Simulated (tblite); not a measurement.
**Molecular dynamics, with input and output: C5H6S2**

The run: molecular dynamics of C5H6S2 (2-methylthiophene-3-thiol), SMILES Cc1sccc1S. Method and program: GFN2-xTB Langevin dynamics, gas phase (tblite 0.8.0).

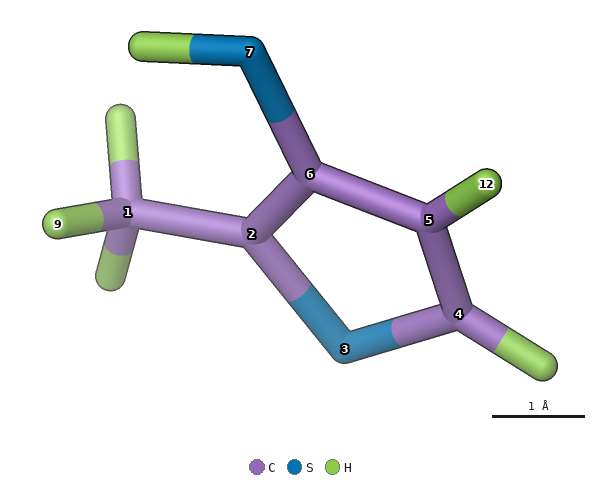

The starting structure (stick view, seen at a tilt; atoms are numbered from 1 in the order of the input). Bond lengths as drawn: C–C 1.35 to 1.49 Å, C–H 1.07 to 1.09 Å, C–S 1.72 to 1.77 Å and H–S 1.33 Å.

### Input file
```
{"job": {"dt": 1.5, "steps": 8000, "equilibration": 400, "friction": 0.005, "h_mass": 4.0, "temperature": 500, "xc": "GFN2-xTB", "basis": "xTB", "kind": "md"}, "charge": 0, "multiplicity": 1}
C     -1.884920    -0.353937     0.114600
C     -0.395764    -0.368965     0.101246
S      0.475512    -1.819549     0.490944
C      1.988626    -1.036252     0.256307
C      1.838998     0.260361    -0.099440
C      0.474767     0.641337    -0.187668
S      0.029662     2.289114    -0.637424
H     -2.260904    -1.335663     0.389778
H     -2.261613     0.372491     0.837106
H     -2.281564    -0.098595    -0.869756
H      2.895359    -1.588996     0.397783
H      2.649499     0.937974    -0.296754
H     -1.285211     2.102625    -0.567633
```

The first line tells a small driver script what to run in tblite; the rest is the geometry in Å.

Hardware: 1 CPU thread, shared host.

Launch command:
```bash
OMP_NUM_THREADS=1 python <driver script> task.json out
```

### Log
```
t/fs     T/K   E - E0/eV
     0.0    387.1     0.0000
   525.0    490.3     0.5077
  1050.0    864.0     0.7080
  1575.0    460.8     0.3858
  2100.0    338.1     0.7858
  2625.0    666.1     0.7159
  3150.0    457.6     0.5369
  3675.0    474.6     0.6588
  4200.0    461.9     0.7129
  4725.0    566.0     0.4868
  5250.0    330.2     0.7665
  5775.0    474.3     0.7516
  6300.0    483.8     0.3304
  6825.0    537.1     0.5234
  7350.0    606.2     0.7703
  7875.0    391.8     0.7328
  8400.0    567.3     0.9322
  8925.0    416.2     0.7668
  9450.0    397.5     0.6564
  9975.0    575.3     0.5250
 10500.0    482.7     0.5793
 11025.0    548.0     0.7948
 11550.0    603.7     0.6717
 12075.0    618.6     0.6336
 12600.0    459.8     0.7984
```

### Trajectory as extended XYZ (Å, eV, eV/Å), 17 of the 25 frames kept, from step=0 to step=8400
```
13
Properties=species:S:1:pos:R:3:forces:R:3 step=0 time_fs=0.0 energy=-550.66017 temperature=387.1
C    -1.8849   -0.3539    0.1146   -0.0010   0.0010   0.0010
C    -0.3958   -0.3690    0.1012   -0.0010   0.0010   0.0000
S     0.4755   -1.8195    0.4909    0.0010   0.0000   0.0000
C     1.9886   -1.0363    0.2563    0.0000   0.0010   0.0000
C     1.8390    0.2604   -0.0994   -0.0010   0.0000   0.0000
C     0.4748    0.6413   -0.1877   -0.0010  -0.0010  -0.0020
S     0.0297    2.2891   -0.6374   -0.0010   0.0000   0.0010
H    -2.2609   -1.3357    0.3898    0.0010  -0.0020   0.0010
H    -2.2616    0.3725    0.8371    0.0020   0.0000  -0.0020
H    -2.2816   -0.0986   -0.8698    0.0020   0.0020   0.0000
H     2.8954   -1.5890    0.3978   -0.0020  -0.0010   0.0000
H     2.6495    0.9380   -0.2968   -0.0010   0.0000   0.0010
H    -1.2852    2.1026   -0.5676    0.0000   0.0000   0.0000
13
Properties=species:S:1:pos:R:3:forces:R:3 step=700 time_fs=1050.0 energy=-549.95221 temperature=864.0
C    -1.2562   -1.0564    0.9965    1.7040   1.2780   0.3570
C    -0.0222   -0.2971    0.6028    1.1930   1.8800  -0.3630
S     1.5852   -0.5482    1.3099   -0.0450  -0.2170  -0.1540
C     2.3221    0.8638    0.5701   -0.4950   0.3440   0.5790
C     1.3246    1.5734   -0.0071   -0.8440   0.4880  -1.4540
C     0.0280    0.9550   -0.0154    0.8480  -1.4630   0.0790
S    -1.2427    1.5977   -1.0800   -0.8650  -0.0820   1.6600
H    -1.9991   -0.7966    0.2549   -0.3750  -0.3460   0.3020
H    -1.0113   -2.0952    1.0930   -0.3040  -0.4560  -0.0960
H    -1.3875   -0.6088    1.9948   -0.9720  -0.5320  -0.2230
H     3.3588    1.1910    0.7815   -1.0720  -0.6320  -0.2380
H     1.3334    2.4703   -0.6521    0.7170  -0.4250   0.7730
H    -2.1488    1.5647    0.0017    0.5100   0.1640  -1.2230
13
Properties=species:S:1:pos:R:3:forces:R:3 step=1050 time_fs=1575.0 energy=-550.27442 temperature=460.8
C     0.7213   -1.3865   -0.8723   -0.2810  -0.6920   0.9360
C     0.8432   -0.0910   -0.1330   -1.4830   1.7020  -0.9670
S     1.8070    0.1218    1.2898   -0.1250   0.1780  -0.1090
C     1.3670    1.7922    1.4479   -1.1400  -0.6460  -1.5210
C     0.4557    2.1474    0.4780    0.8020   0.7100   0.2550
C     0.2141    1.1357   -0.4591    0.4340  -1.7600  -0.5080
S    -0.6755    1.4775   -2.0365    0.3320  -0.2420   1.2190
H     0.3931   -2.1984   -0.1681    0.7430   0.6010  -0.3870
H    -0.0129   -1.4704   -1.6658   -0.2370   0.8180  -0.0520
H     1.6740   -1.6050   -1.3267    0.4120  -0.4420   0.0670
H     1.8413    2.4267    2.1318    0.2550   0.3330   0.7960
H     0.0592    3.1560    0.3442    0.1980  -0.4730   0.1860
H     0.1494    0.8092   -2.8351    0.0900  -0.0880   0.0850
13
Properties=species:S:1:pos:R:3:forces:R:3 step=1400 time_fs=2100.0 energy=-549.87439 temperature=338.1
C     1.2440   -0.4976   -1.0003   -0.2530   2.7710  -1.0800
C     0.3963    0.2235   -0.0355    0.7470  -0.6430   1.8360
S     0.2538   -0.6804    1.4815   -0.5770   1.5730  -0.5240
C    -0.6712    0.6489    2.0641   -0.3030   0.0120   0.3340
C    -0.8384    1.6843    1.1893   -1.0350   0.8010   2.8800
C    -0.1679    1.4741    0.0360    1.4080  -2.1910  -2.6250
S    -0.3443    2.2539   -1.5194   -0.1210   0.8900  -0.2680
H     2.3143   -0.2078   -0.8696   -0.7830  -0.3000  -0.4420
H     1.0585   -1.4852   -0.7351    0.2180  -1.8450  -0.5230
H     0.7969   -0.1294   -1.9644    1.0730  -0.9460   0.2560
H    -1.1072    0.5305    3.0219   -0.2180   0.1910   0.5410
H    -1.3184    2.6306    1.4579    0.0210  -0.5940  -0.1290
H    -1.5357    2.7059   -1.1599   -0.1750   0.2810  -0.2560
13
Properties=species:S:1:pos:R:3:forces:R:3 step=2100 time_fs=3150.0 energy=-550.12330 temperature=457.6
C     2.0567    1.3376   -1.3242   -1.0550   2.1080  -0.1260
C     1.1676    0.4610   -0.4831    1.5450   0.4690  -1.3670
S     1.8304   -1.0701   -0.1737    1.0400  -1.3510   0.3090
C     0.5541   -1.5069    0.8648   -0.3530   0.2610   0.2330
C    -0.3436   -0.5148    0.9116   -0.8020   1.0570  -0.3920
C    -0.0564    0.5836    0.0653   -0.1770   0.6400   0.0920
S    -1.1856    1.9368   -0.1994    0.0370  -0.5640   0.6880
H     3.1231    1.0996   -1.3972   -0.7050  -0.8870  -0.3840
H     1.5366    1.6082   -2.2943    0.9130  -0.6930   0.7320
H     2.1392    2.3288   -0.8302   -0.4070  -0.1830   0.0620
H     0.4111   -2.3622    1.4641    0.5550  -0.8210   0.0750
H    -1.2071   -0.4360    1.5148   -0.6830  -0.4710   0.5180
H    -1.9853    1.4463    0.7809    0.0910   0.4350  -0.4410
13
Properties=species:S:1:pos:R:3:forces:R:3 step=2800 time_fs=4200.0 energy=-549.94729 temperature=461.9
C     3.8862    1.5269   -1.0484   -1.8800  -1.0490   1.9340
C     2.6735    0.6305   -1.3390    0.9650  -0.7320  -1.8950
S     2.8736   -0.7214   -2.4766    0.8170   0.1250   0.2290
C     1.2050   -1.1526   -2.4659    1.2790  -0.2900  -0.4640
C     0.4709   -0.2774   -1.7426    0.6270  -0.6550   0.3130
C     1.3393    0.6854   -1.1206   -0.3410   0.9230   0.6730
S     0.9389    2.0447   -0.0528   -0.5510  -0.0810   0.0990
H     4.7368    1.0462   -1.4439    0.9010  -0.3880  -0.2880
H     3.8325    2.5385   -1.3520   -0.5130   0.8040  -1.0280
H     3.9741    1.6686    0.0576    0.0810  -0.6160  -0.5240
H     1.0329   -2.0796   -3.0144   -0.5020   0.6780   0.3250
H    -0.5564   -0.5794   -1.6339   -0.1750   0.9830   0.4770
H    -0.3068    1.9438   -0.4315   -0.7070   0.2980   0.1490
13
Properties=species:S:1:pos:R:3:forces:R:3 step=3150 time_fs=4725.0 energy=-550.17339 temperature=566.0
C     3.6721    2.5861   -1.2373   -1.2070  -0.7810  -0.4460
C     2.5361    1.9560   -2.0110   -0.6520  -0.7710  -0.4050
S     2.5264    2.1549   -3.7885   -0.5870   0.0730   1.2830
C     0.9967    1.3586   -3.8803   -0.1170  -0.1670  -0.1990
C     0.6046    0.8214   -2.6952   -0.7460   0.1720  -0.6300
C     1.4342    1.1626   -1.6374    2.8320   1.2280   0.2790
S     1.4778    0.4581   -0.0313   -1.9480  -0.0620   0.4750
H     4.5123    2.5539   -1.8553    1.5600  -0.3200  -1.0990
H     3.4903    3.6323   -1.1519   -0.4490   0.7780   0.6720
H     3.9500    2.1006   -0.3132   -0.4970   0.0050   0.2730
H     0.4500    1.3299   -4.8116    0.2980  -0.0980   0.1540
H    -0.3129    0.2864   -2.5339   -0.0680  -0.1080  -0.1660
H     0.0515    0.3771    0.1505    1.5820   0.0520  -0.1900
13
Properties=species:S:1:pos:R:3:forces:R:3 step=3500 time_fs=5250.0 energy=-549.89372 temperature=330.2
C     2.9867    1.3096   -2.1705    1.4870  -0.8430   0.7480
C     1.8403    1.4035   -3.0405   -0.2520  -0.8950   0.0010
S     1.9182    2.0571   -4.6363    0.9780   0.6930  -0.2820
C     0.3006    1.6595   -4.9302   -0.8990   0.9890  -4.2800
C    -0.2112    0.9741   -3.9536   -4.0710  -2.4430   3.3530
C     0.6736    0.7722   -2.8331   -2.3280  -0.2330  -0.2530
S     0.1269   -0.1283   -1.3612    1.0300   0.3710  -0.2680
H     3.6860    2.0228   -2.5196    1.2300   0.4630  -0.3890
H     2.7868    1.6057   -1.1546   -0.4660  -0.1330   0.4890
H     3.4549    0.2752   -2.1295   -0.5450   1.1110  -0.1930
H    -0.2330    1.8106   -5.9555    1.2960   0.0540   1.9850
H    -1.3646    0.6333   -3.8506    2.6990   0.6720  -0.5090
H    -1.1812   -0.1656   -1.5429   -0.1580   0.1910  -0.4000
13
Properties=species:S:1:pos:R:3:forces:R:3 step=4200 time_fs=6300.0 energy=-550.32978 temperature=483.8
C     1.7755    2.4801   -3.0889    0.0270   0.3750   0.8500
C     1.3568    1.3339   -3.9556   -0.2170  -0.6530   0.2050
S     1.9265    1.0251   -5.5825   -0.1130   0.6380   0.5130
C     0.9119   -0.3423   -5.7187    0.3730  -0.4910  -1.1340
C     0.1790   -0.6559   -4.6405    1.1430   1.6860   1.3640
C     0.5189    0.3012   -3.5908   -0.0910   0.0940  -0.8380
S    -0.0570    0.1940   -1.9483   -0.3840  -0.0980   0.3950
H     1.8023    2.1421   -1.9667    0.3500   0.5560  -2.0410
H     2.7186    2.9547   -3.4665   -0.5920  -0.7850   0.6740
H     1.0412    3.3218   -3.1112    0.1920  -0.7280  -0.0790
H     1.0298   -0.8630   -6.6513   -0.3370  -0.1500  -0.0240
H    -0.4900   -1.4651   -4.5169   -0.2950  -0.3950   0.0210
H    -0.6557   -0.9770   -2.1380   -0.0570  -0.0500   0.0950
13
Properties=species:S:1:pos:R:3:forces:R:3 step=4900 time_fs=7350.0 energy=-549.88984 temperature=606.2
C     1.2654    1.6615   -2.4750   -0.5580  -1.2120   1.8270
C     0.4886    0.6824   -3.3082   -0.1070   0.4200  -1.0660
S     0.1836    0.9969   -5.0517    0.0790  -2.0200   0.8090
C    -0.4634   -0.7030   -5.2291   -0.7490   1.9900  -2.5140
C    -0.6597   -1.2780   -4.0639    0.4170  -1.1850   3.1120
C    -0.0121   -0.5407   -2.9529   -0.4150   0.6850  -1.6140
S     0.0214   -1.0331   -1.2935    0.8530  -0.1980   0.9390
H     2.3388    1.5109   -2.5207    0.1710  -0.4320  -0.0700
H     1.1425    2.6958   -2.6130   -0.6310   1.1640  -1.0510
H     0.9346    1.5541   -1.3873    0.4640  -0.1390  -1.0970
H    -0.8853   -0.9704   -6.2499    0.7620   0.3680   1.6100
H    -1.1404   -2.2698   -3.8088    0.7030   1.2940  -0.6620
H     1.1753   -0.3153   -0.9626   -0.9880  -0.7350  -0.2250
13
Properties=species:S:1:pos:R:3:forces:R:3 step=5250 time_fs=7875.0 energy=-549.92740 temperature=391.8
C     1.0434    2.6465   -3.7895   -0.3640  -0.6300  -0.0340
C    -0.0447    1.5385   -3.5724    1.2670  -0.2500  -0.5430
S    -1.1750    1.0371   -4.8285    0.1580   0.5720   0.0310
C    -1.7842   -0.2673   -3.8717    0.1550   0.8160  -1.3290
C    -1.0970   -0.4462   -2.7631    0.1460  -0.9740   3.3970
C    -0.1421    0.5979   -2.5654    0.2430   0.6610  -0.3710
S     0.7053    0.8007   -1.0609    0.4900   0.4690   0.7230
H     0.6339    3.4772   -4.3330   -0.7280   0.3200  -0.2550
H     1.3702    3.0864   -2.8244   -0.0180  -0.6320  -0.4950
H     1.9506    2.4060   -4.4386   -1.1360  -0.5420   1.1720
H    -2.6279   -0.7730   -4.2007   -0.9650  -0.7960  -0.6220
H    -1.3861   -1.2480   -1.9422    0.8510   1.7700  -1.7380
H     0.9202    2.1500   -1.1794   -0.0990  -0.7820   0.0650
13
Properties=species:S:1:pos:R:3:forces:R:3 step=5600 time_fs=8400.0 energy=-549.72800 temperature=567.3
C     1.6746    3.8447   -3.8473   -0.4830   0.2760  -1.5460
C     0.7246    2.9217   -3.3041   -3.5920  -1.2930   0.6110
S    -0.9207    2.9744   -3.9065   -0.3490  -0.1570  -0.7600
C    -1.4678    1.6443   -2.9368   -1.4000   0.6040  -0.3020
C    -0.5114    1.2526   -2.0651   -0.1060   0.8190  -0.9610
C     0.6960    1.9338   -2.3781   -0.3070   0.1740   0.0660
S     2.0530    1.8294   -1.3630    2.1570  -0.7380   1.4890
H     2.2885    3.1649   -4.4077    1.3810   0.4040  -0.1960
H     1.1052    4.4309   -4.5889    0.4720   0.1590   0.2290
H     2.1132    4.5009   -3.1317    0.7160   0.1280   0.3310
H    -2.5520    1.4350   -3.0827    1.2500  -0.0900   0.4880
H    -0.6258    0.7057   -1.1647   -0.0060  -0.7330   0.0620
H     1.7231    2.9657   -0.7984    0.2670   0.4450   0.4910
13
Properties=species:S:1:pos:R:3:forces:R:3 step=6300 time_fs=9450.0 energy=-550.00382 temperature=397.5
C     1.5591    4.5645   -3.6155   -0.2060   0.6960  -0.5710
C     0.3393    3.7724   -3.9382   -0.6170  -1.5990   1.5070
S    -0.9961    4.4366   -4.7956   -0.1830   0.4220  -0.4510
C    -2.1259    3.3233   -4.1665    2.2820  -1.5700   1.6050
C    -1.5271    2.3952   -3.3201   -0.0010   1.8000  -0.8340
C    -0.1419    2.7074   -3.1630   -0.8970   0.3790  -1.0110
S     0.7012    1.6401   -2.0875    1.2130  -0.3170   0.1520
H     1.5051    5.4960   -4.1784    0.3990  -0.1690  -0.6020
H     1.3514    4.9372   -2.6330    0.4910  -0.1220   1.0780
H     2.5655    4.1153   -3.6883   -0.8250  -0.0250  -0.0280
H    -3.1270    3.3044   -4.3584   -2.0000   0.3410  -0.8270
H    -2.0508    1.6414   -2.7389    0.2810   0.2500  -0.3940
H     1.7008    1.4595   -2.9659    0.0630  -0.0840   0.3780
13
Properties=species:S:1:pos:R:3:forces:R:3 step=7000 time_fs=10500.0 energy=-550.08086 temperature=482.7
C    -0.0806    4.3915   -5.2727   -1.4440   1.2610   0.2480
C    -1.4472    3.6995   -5.0811    2.2120  -0.1250  -0.1740
S    -2.9231    4.2094   -5.7926   -0.7890  -1.0950   1.0040
C    -3.7741    2.9166   -4.8871   -0.0850   0.4000   0.3070
C    -2.9114    2.1412   -4.1545   -0.4080   1.2960  -0.7470
C    -1.5875    2.6130   -4.2686    0.1670  -0.2910  -0.2230
S    -0.1633    1.8357   -3.5567   -0.6340  -0.2560   0.4080
H     0.1443    4.8401   -4.2553   -0.0680  -0.0850  -1.3230
H     0.8236    3.8891   -5.6126   -0.4560  -0.7190   0.1110
H    -0.2525    5.1408   -6.0711    0.1550   0.1290   0.7960
H    -4.8760    2.9280   -4.7906    1.0800  -0.0790  -0.5160
H    -3.1626    1.3190   -3.5389   -0.3390  -0.4160   0.2820
H     0.5950    2.4166   -4.4426    0.6080  -0.0190  -0.1710
13
Properties=species:S:1:pos:R:3:forces:R:3 step=7350 time_fs=11025.0 energy=-549.86539 temperature=548.0
C    -0.1613    4.5928   -5.0429   -1.9010  -2.2970  -2.8190
C    -1.5270    3.9780   -4.7211    0.4340   0.4920  -0.1660
S    -2.9253    4.7020   -5.4999   -0.6940  -1.5690   1.4680
C    -4.0230    3.6266   -4.5087    1.5140   0.2440  -1.4190
C    -3.2647    2.7106   -3.8206   -2.5040   0.6620   0.3280
C    -1.8800    2.9470   -3.8683    0.1000   1.5520  -0.9350
S    -0.8926    2.3256   -2.6109    1.8950  -0.5490   0.4560
H     0.3267    5.0245   -4.2907    1.1590   2.2210   3.4520
H     0.5756    3.8149   -5.2893   -0.4270  -0.2480  -0.6800
H    -0.2632    5.3103   -5.8749    0.0230  -0.5000   0.3310
H    -5.0785    3.6789   -4.7647    0.5750  -0.1230   0.3850
H    -3.8253    2.0287   -3.1390    1.0150   0.3830  -0.6380
H     0.3823    2.7102   -3.0638   -1.1890  -0.2690   0.2370
13
Properties=species:S:1:pos:R:3:forces:R:3 step=7700 time_fs=11550.0 energy=-549.98847 temperature=603.7
C    -0.5759    5.2326   -4.5966   -1.2090   0.7860   2.1430
C    -1.9392    4.7033   -4.1784    1.3100   3.3890  -2.1140
S    -3.4147    5.6449   -4.4556    0.6810  -0.9190  -0.1250
C    -4.3089    4.3161   -3.8378   -1.0650  -0.3340   1.8610
C    -3.5133    3.3616   -3.2472   -1.7330   0.1110  -0.3900
C    -2.1739    3.6339   -3.4678    0.5000  -2.8590   1.0270
S    -1.0140    2.3865   -2.9133   -0.2420   0.3370  -0.2090
H    -0.3153    5.8955   -3.7029    0.6690  -1.2370  -0.7640
H     0.0378    4.3644   -4.8196    0.3730   0.5690   0.1450
H    -0.6140    5.9800   -5.3572   -0.2000  -0.1280  -0.9810
H    -5.3677    4.4749   -3.5657    0.7520  -0.2440  -0.6750
H    -3.7677    2.4201   -2.7765   -0.5000   0.4290  -0.0670
H    -0.0705    3.2895   -2.8610    0.6650   0.0990   0.1490
13
Properties=species:S:1:pos:R:3:forces:R:3 step=8400 time_fs=12600.0 energy=-549.86181 temperature=459.8
C    -1.2889    5.1853   -5.1817    0.3020   0.7990  -1.7960
C    -1.6535    4.8133   -3.8301    1.8390  -1.2080   0.9440
S    -3.1350    4.9954   -3.0875   -1.3370   0.1180   1.5940
C    -2.4715    4.6340   -1.4928   -0.7580  -0.7460   0.7290
C    -1.1537    4.2910   -1.5447   -0.8260   0.5070  -1.3300
C    -0.7044    4.4399   -2.8938    0.2750  -0.3150   0.3870
S     1.0455    4.2342   -3.2529   -0.6190  -1.6030  -0.1190
H    -0.5061    5.9176   -5.0322    0.2550   0.5090  -0.4390
H    -0.9087    4.5051   -5.9301    0.7380  -1.3370   0.7380
H    -2.0394    5.5734   -5.8518   -1.0080   0.8920   0.6760
H    -3.1294    4.4862   -0.5991    0.5930   0.4680  -1.2530
H    -0.5277    4.0006   -0.7238   -0.0530   0.0320  -0.0540
H     1.1541    5.4908   -3.2433    0.5980   1.8840  -0.0770
```

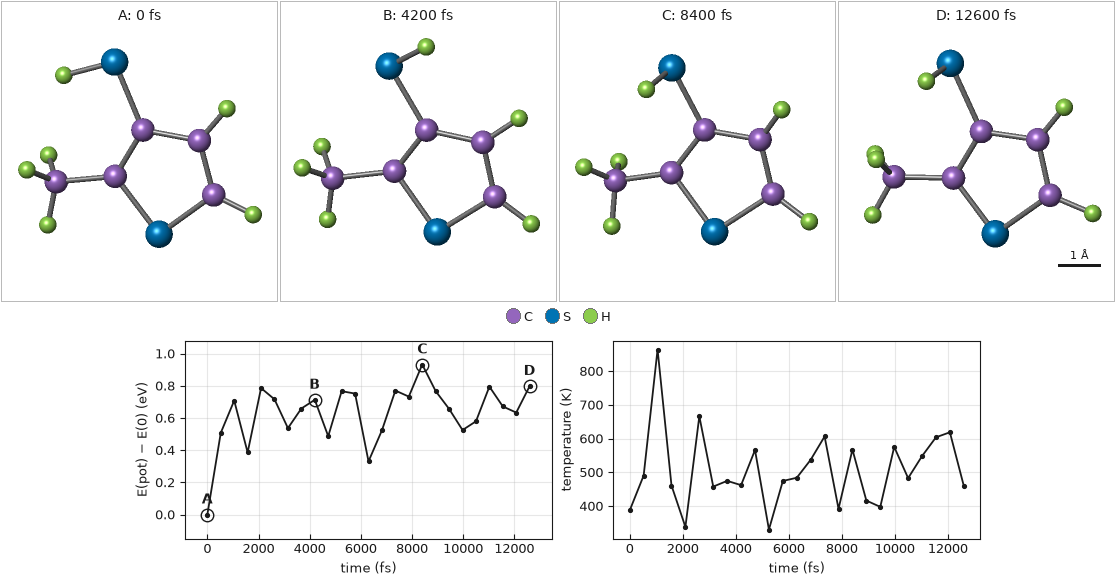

Frames of the molecular dynamics (ball-and-stick, seen at a tilt) above the curves, on which the letters mark them. The trajectory kept here has 25 frames over 12600 fs. The temperature starts at 387 K, ranges from 330 to 864 K and averages 514 K over the second half. The potential energy ends 0.798 eV above its first value. After an unweighted best fit of the last frame on the first, the root-mean-square displacement is 0.93 Å, and H9 has moved furthest (1.85 Å).

### Summary

| quantity | value |
| --- | --- |
| outcome | finished |
| mean temperature over the second half | 514 K |
| trajectory | 25 frames kept, 12600 fs |
| wall time | 42 s |
| peak memory | 0.32 GiB |

Hardware used: one thread of Arm Neoverse V2. The machine was shared with other jobs.
